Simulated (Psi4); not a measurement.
# C2H2I (SMILES [H]/[C]=C\I): UCCSD/def2-SVP (core potential)

Aim: the vertical ionisation energy of C2H2I at UCCSD/def2-SVP (core potential), from 2 runs. 

The calculation is run with Psi4 1.11.

3 further runs of the same task are left out: 3 set aside as unsound or not needed.

### Step 1. The structure to begin with

C2H2I has 5 atoms, charge 0, and is taken as a doublet. As SMILES, `[H]/[C]=C\I`. The shape is that of a PBE0-D4/def2-TZVP optimisation.

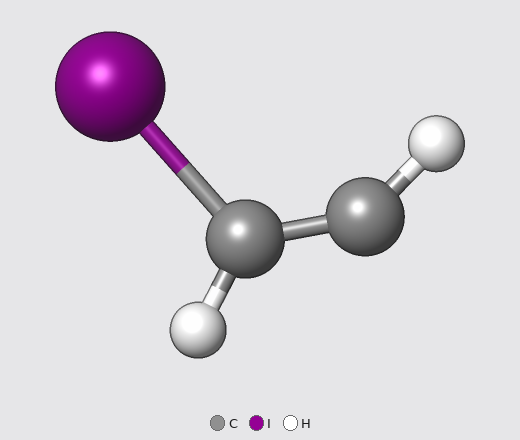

Viewed from a chosen angle; carbon grey, iodine purple, hydrogen white.

### Step 2. A single-point energy at UCCSD/def2-SVP (core potential)

run.py reads:

```python
import psi4

psi4.set_memory(1600000000)
psi4.set_num_threads(1)
psi4.core.set_output_file('c2h2i.out', False)

m = psi4.geometry("""
0 2
C
C 1 1.282439
I 2 2.14532 1 120.96789
H 1 1.075233 2 144.8103 3 -0.00731
H 2 1.081564 1 127.90893 4 179.99305
units angstrom
symmetry c1
""")

options = {'basis': 'def2-SVP', 'reference': 'uhf', 'puream': True, 'e_convergence': 1e-09, 'd_convergence': 1e-08, 'scf_type': 'pk', 'num_frozen_docc': 6, 'maxiter': 200}
psi4.set_options(options)

e, wfn = psi4.energy("ccsd", return_wfn=True)
print(f'total energy {e:.8f} hartree = {e * 27.211386:.5f} eV')
for k, v in sorted(psi4.core.scalar_variables().items()):
    print(f'{k:45s} {v:18.10f}')
```

The run is started by

```console
$ python run.py
```

c2h2i.out:

```text
[...]
    !!!  WARNING: ECP capability is in beta. Please check occupations closely.  !!!
[...]
  Running in c1 symmetry.
[...]
  Nuclear repulsion =   95.803733284916177
[...]
  Multiplicity = 2
[...]
  Nalpha       = 20
  Nbeta        = 19
[...]
    Number of basis functions: 64
[...]
   @UHF iter   1:  -373.26939478878307   -3.87748e+00   5.99594e-03 ADIIS/DIIS
[...]
   @UHF iter  20:  -373.40061173638213   -2.10321e-12   6.28648e-09 DIIS
[...]
   @S^2 Observed:                9.846938978E-01
[...]
    Orbital Energies [Eh]
    ---------------------
    Alpha Occupied:
       1A    -11.287044     2A    -11.284677     3A     -7.737331
       4A     -5.596492     5A     -5.580308     6A     -5.579895
       7A     -2.290203     8A     -2.284450     9A     -2.284172
      10A     -2.269489    11A     -2.269486    12A     -1.076471
      13A     -0.906059    14A     -0.778445    15A     -0.658581
      16A     -0.557029    17A     -0.460178    18A     -0.387870
      19A     -0.370604    20A     -0.363782
    Alpha Virtual:
      21A      0.127991    22A      0.147749    23A      0.201966
      24A      0.240285    25A      0.396690    26A      0.444843
[...]
  @UHF Final Energy:  -373.40061173638213
   => Energetics <=
    Nuclear Repulsion Energy =             95.8037332849161771
    One-Electron Energy =                -810.9440854525290661
    Two-Electron Energy =                 341.7397404312308140
    Total Energy =                       -373.4006117363821318
  UHF NO Occupations:
  HONO-2 :   18  A 1.9777547
  HONO-1 :   19  A 1.9057651
[...]
 Multipole Moments:
 ------------------------------------------------------------------------------------
     Multipole            Electronic (a.u.)      Nuclear  (a.u.)        Total (a.u.)
 ------------------------------------------------------------------------------------
 L = 1.  Multiply by 2.5417464519 to convert [e a0] to [Debye]
 Dipole X            :         -0.0000777            0.0001035            0.0000257
 Dipole Y            :        -25.6643604           25.9305419            0.2661815
 Dipole Z            :         24.2281745          -24.5892226           -0.3610482
 Magnitude           :                                                    0.4485626
[...]
      * MP2 total energy                      = -373.742538923807786
[...]
      * CCSD total energy                     = -373.782113806695691
```

On the terminal:

```text
total energy -373.78211381 hartree = -10171.12938 eV
CC D1 DIAGNOSTIC                                    0.0000000000
CC D2 DIAGNOSTIC                                    0.0000000000
CC NEW D1 DIAGNOSTIC                                0.0000000000
CC T1 DIAGNOSTIC                                    0.0416506372
CCSD CORRELATION ENERGY                            -0.3815020703
CCSD DOUBLES ENERGY                                -0.3815020703
CCSD ITERATIONS                                    23.0000000000
CCSD OPPOSITE-SPIN CORRELATION ENERGY              -0.2948194730
CCSD SAME-SPIN CORRELATION ENERGY                  -0.0866825973
CCSD SINGLES ENERGY                                -0.0000000000
CCSD TOTAL ENERGY                                -373.7821138067
CURRENT CORRELATION ENERGY                         -0.3815020703
CURRENT ENERGY                                   -373.7821138067
CURRENT REFERENCE ENERGY                         -373.4006117364
DD SOLVATION ENERGY                                 0.0000000000
HF KINETIC ENERGY                                 190.1761125801
HF POTENTIAL ENERGY                              -563.5767243165
HF TOTAL ENERGY                                  -373.4006117364
HF VIRIAL RATIO                                     2.9634464427
MP2 CORRELATION ENERGY                             -0.3419271874
MP2 DOUBLES ENERGY                                 -0.3419271874
MP2 OPPOSITE-SPIN CORRELATION ENERGY               -0.2491086581
MP2 SAME-SPIN CORRELATION ENERGY                   -0.0928185294
MP2 SINGLES ENERGY                                 -0.0000000000
MP2 TOTAL ENERGY                                 -373.7425389238
NUCLEAR REPULSION ENERGY                           95.8037332849
ONE-ELECTRON ENERGY                              -810.9440854525
PCM POLARIZATION ENERGY                             0.0000000000
PE ENERGY                                           0.0000000000
SCF ITERATION ENERGY                             -373.4006117364
SCF ITERATIONS                                     20.0000000000
SCF TOTAL ENERGY                                 -373.4006117364
TWO-ELECTRON ENERGY                               341.7397404312
```

It took 35 s on 1 thread of Intel Xeon Platinum 8259CL at 2.50GHz (Skylake/Cascade Lake), shared host; peak memory 0.31 GiB.

### Step 3. The singlet cation at the same level

c2h2i.in reads:

```
memory 1600 MB

molecule molecule1 {
  1 1
  C     -0.741600    -0.615400    -0.282300
  C     -0.013600     0.430400    -0.137500
  I      1.837300     0.345900     0.943900
  H     -0.828000    -1.663700    -0.059300
  H     -0.204300     1.429100    -0.506300
  symmetry c1
}

set {
  basis def2-SVP
  puream true
  e_convergence 1e-09
  d_convergence 1e-08
  scf_type pk
  num_frozen_docc 6
}

e_tot, wfn = energy("ccsd", return_wfn=True)
```

The run is started by

```console
$ psi4 c2h2i.in c2h2i.out -n 1
```

c2h2i.out:

```text
[...]
    !!!  WARNING: ECP capability is in beta. Please check occupations closely.  !!!
[...]
  Running in c1 symmetry.
[...]
  Nuclear repulsion =   95.803744737435238
[...]
  Multiplicity = 1
[...]
  Nalpha       = 19
  Nbeta        = 19
[...]
    Number of basis functions: 64
[...]
   @RHF iter   1:  -372.99051583515194   -3.63231e+00   5.00057e-03 ADIIS/DIIS
[...]
   @RHF iter  16:  -373.06766072934170   -7.33280e-12   6.05857e-09 DIIS
[...]
    Orbital Energies [Eh]
    ---------------------
    Doubly Occupied:
       1A    -11.616335     2A    -11.559102     3A     -7.977268
       4A     -5.839117     5A     -5.818077     6A     -5.817960
       7A     -2.534919     8A     -2.526436     9A     -2.526310
      10A     -2.504510    11A     -2.504506    12A     -1.336690
      13A     -1.124144    14A     -1.034398    15A     -0.918986
      16A     -0.756233    17A     -0.717266    18A     -0.590172
      19A     -0.581133
[...]
  @RHF Final Energy:  -373.06766072934170
   => Energetics <=
    Nuclear Repulsion Energy =             95.8037447374352382
    One-Electron Energy =                -801.1756864875796964
    Two-Electron Energy =                 332.3042810208028186
    Total Energy =                       -373.0676607293416964
[...]
 Multipole Moments:
 ------------------------------------------------------------------------------------
     Multipole            Electronic (a.u.)      Nuclear  (a.u.)        Total (a.u.)
 ------------------------------------------------------------------------------------
 L = 1.  Multiply by 2.5417464519 to convert [e a0] to [Debye]
 Dipole X            :         28.7837296          -31.2160600           -2.4323304
 Dipole Y            :          5.4420850           -6.1712962           -0.7292112
 Dipole Z            :         15.0605925          -16.2633090           -1.2027165
 Magnitude           :                                                    2.8097166
[...]
      * MP2 total energy                      = -373.420180104877659
[...]
      * CCSD total energy                     = -373.452079184224488
[...]
```

Wall time 18 s (1 thread of Intel Xeon Platinum 8259CL at 2.50GHz (Skylake/Cascade Lake), shared host); peak memory 0.31 GiB.

### Step 4. What came out

At UCCSD/def2-SVP (core potential), 6 core orbitals frozen:

| quantity | value |
| --- | --- |
| doublet C2H2I: total energy | -373.78211 Eh |
| doublet C2H2I: HOMO energy (Hartree–Fock orbitals) (highest over α and β) | -9.46 eV |
| doublet C2H2I: LUMO energy (Hartree–Fock orbitals) (lowest over α and β) | 1.49 eV |
| doublet C2H2I: correlation energy (6 core orbitals frozen) | -381.5 mEh |
| doublet C2H2I: ⟨S²⟩ of the reference determinant | 0.985 |
| doublet C2H2I: T1 diagnostic | 0.042 |
| singlet cation: total energy | -373.45208 Eh |
| singlet cation: HOMO energy (Hartree–Fock orbitals) | -15.81 eV |
| singlet cation: LUMO energy (Hartree–Fock orbitals) | -7.23 eV |
| singlet cation: HOMO–LUMO gap (Hartree–Fock orbitals) | 8.58 eV |
| singlet cation: correlation energy (6 core orbitals frozen) | -384.4 mEh |
| singlet cation: T1 diagnostic | 0.026 |
| vertical ionisation energy (to the singlet cation) | 8.981 eV |

Removing an electron at fixed nuclei costs 8.98 eV (207 kcal/mol). Only the singlet of the ionised species was computed; a triplet could lie lower. ⟨S²⟩ (doublet C2H2I) is 0.98 where a pure doublet has 0.75: the reference is spin-contaminated. The T1 diagnostic (singlet cation) of 0.026 is above the customary mark for such species, so a single reference may not serve.
